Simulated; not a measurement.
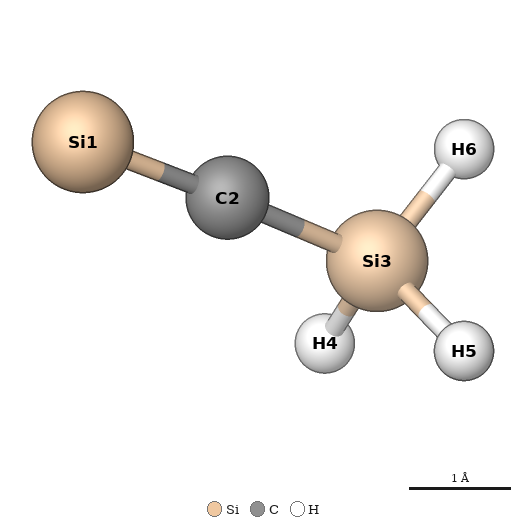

Orthographic view with a scale bar. The species is neutral and a spin doublet. The geometry was computed by an optimisation with PBE-D4/def2-SVP. No frequency run is at hand to confirm it as a minimum.

Write Cartesian coordinates in Å in the frame of the picture: x to the right, y up, z towards the viewer, origin at the mean of the atomic positions.

```xyz
6
CH3Si2
Si  -2.38   0.98   1.39
C   -0.95   0.43   0.60
Si   0.53  -0.20  -0.28
H    0.01  -1.02  -1.45
H    1.39  -1.09   0.57
H    1.39   0.91  -0.83
```

Timing: a run of the calculation behind this (6 atoms in its input) took 45 s of wall time on 2 threads of Intel Xeon Platinum 8175M. The host was shared, and the program was a development build.
